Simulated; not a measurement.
## Electronic structure of C₆H₆ClF₉O₃Si (SMILES FC(F)(F)CO[Si](Cl)(OCC(F)(F)F)OCC(F)(F)F) in real space

```xyz
26

F    -1.3440    1.5991   -2.1093
C    -2.4925    1.1680   -1.5629
F    -3.3985    1.0776   -2.5393
F    -2.8976    2.1022   -0.7048
C    -2.3123   -0.1824   -0.9009
O    -1.3874   -0.1178    0.1386
Si    0.2380   -0.1978    0.1114
Cl    0.8277   -1.2853   -1.5062
O     0.9461    1.2508    0.0681
C     1.5700    1.9439   -0.9678
C     3.0389    2.1280   -0.6483
F     3.2251    2.8103    0.4818
F     3.6665    0.9566   -0.5220
F     3.6272    2.8065   -1.6412
O     0.6844   -0.8629    1.5156
C    -0.0769   -1.6197    2.4065
C    -0.1097   -3.0821    2.0126
F    -0.8128   -3.7728    2.9169
F    -0.6971   -3.2556    0.8204
F     1.1078   -3.6148    1.9398
H    -3.2801   -0.4846   -0.4958
H    -2.0139   -0.8947   -1.6761
H     1.5045    1.4205   -1.9254
H     1.1200    2.9334   -1.0725
H    -1.1122   -1.2724    2.4645
H     0.3787   -1.5540    3.3964
```

Geometry: PBE0-D4/def2-TZVP.

These are results of RKS PBE0-D4/def2-TZVPP, not measurements.

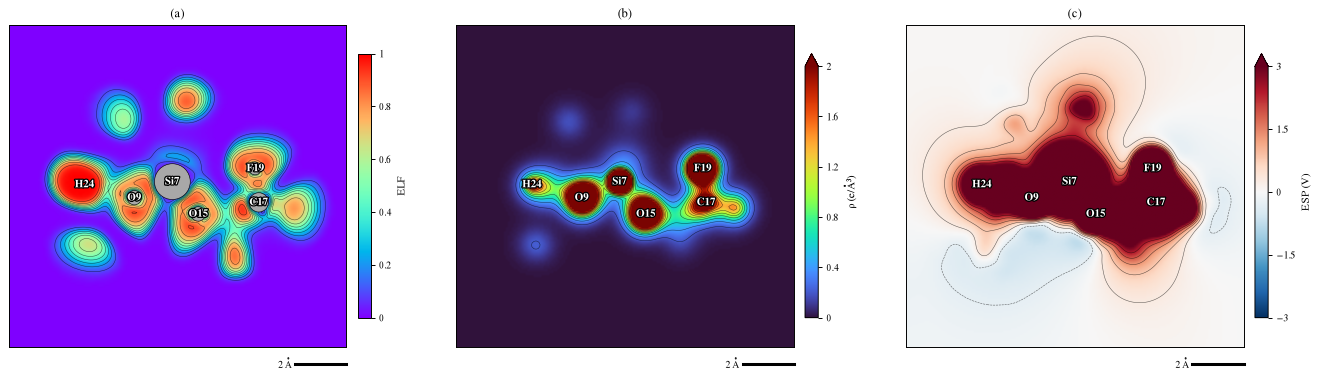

Figure 1. (a) ELF; (b) electron density; (c) electrostatic potential on the plane of atoms O9, Si7 and O15. Grey discs cover the atomic cores in the ELF map.

**Describe what can be read from this map.**

The section cuts through Si, O, C, F and H sites.
C–F (1.34 Å): ρ is about 2.4 e/Å³ halfway; the ELF peaks at about 0.85 between the atoms: a polar covalent bond.
Si–O (1.61 Å): ρ is about 1.2 e/Å³ halfway; the ELF peaks at about 0.90 between the atoms, as expected for a polar covalent bond.
The ELF also peaks beside O15, O9, F18 and F19, away from the bonds: lone-pair regions.
In this plane, outside the dense part of the molecule, the potential is most negative (−0.8 V) near O15.

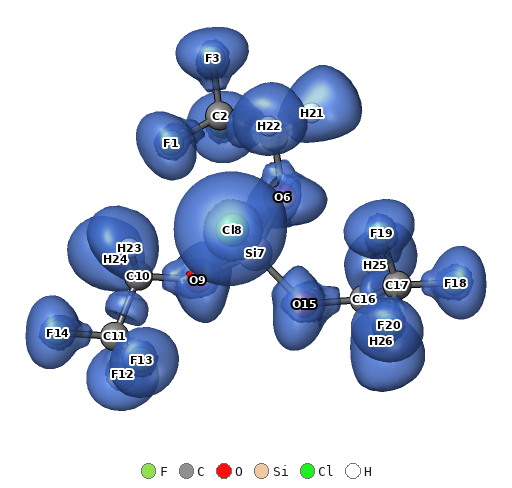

Figure 2. Isosurface of the ELF at 0.75 (blue), seen at an oblique angle. Core shells and regions of very low density are left out.

**Identify the bonds, lone pairs and shells in this picture.**

The surface consists of three regions between bonded C–C atoms (shared pairs), six regions around hydrogen nuclei, one region on Cl in which the atom's valence shell and bonds are merged, nine regions on F in which the atom's valence shell and bonds are merged and three regions on O in which the atom's valence shell and bonds are merged. Profiles from the grid: C–F (1.33 Å): the ELF peaks at about 0.85 between the atoms: a polar covalent bond. C–O (1.39 Å): the ELF peaks at about 0.90 between the atoms: a polar covalent bond.

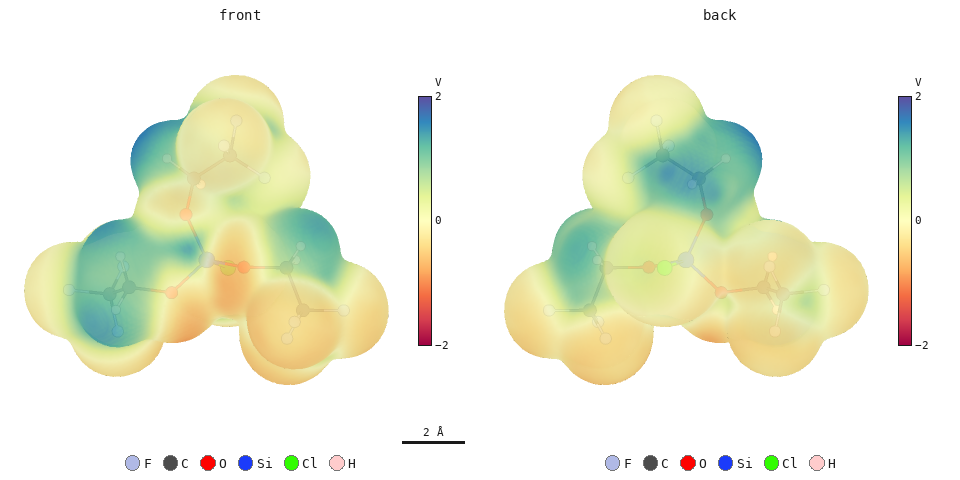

Figure 3. The electrostatic potential painted on the density surface at 0.002 e/bohr³, seen from the front and from behind; red is negative and blue positive.

**Describe the electrostatic potential map.**

The most negative region (about −0.7 V) lies over O9 and O15, the most positive (about +1.6 V) over H21.

Time and hardware: the PBE0-D4/def2-TZVPP single point behind this (26 atoms in its input) took 3.6 s on one NVIDIA H100 GPU, with 10 threads (processor not recorded). Launch command: `dft run in.yaml --threads 10 --pin off --events-out ev --progress --plain --max-ram 110592MiB --backend cuda --devices 0, --max-vram 75GiB`. The program was a development build.
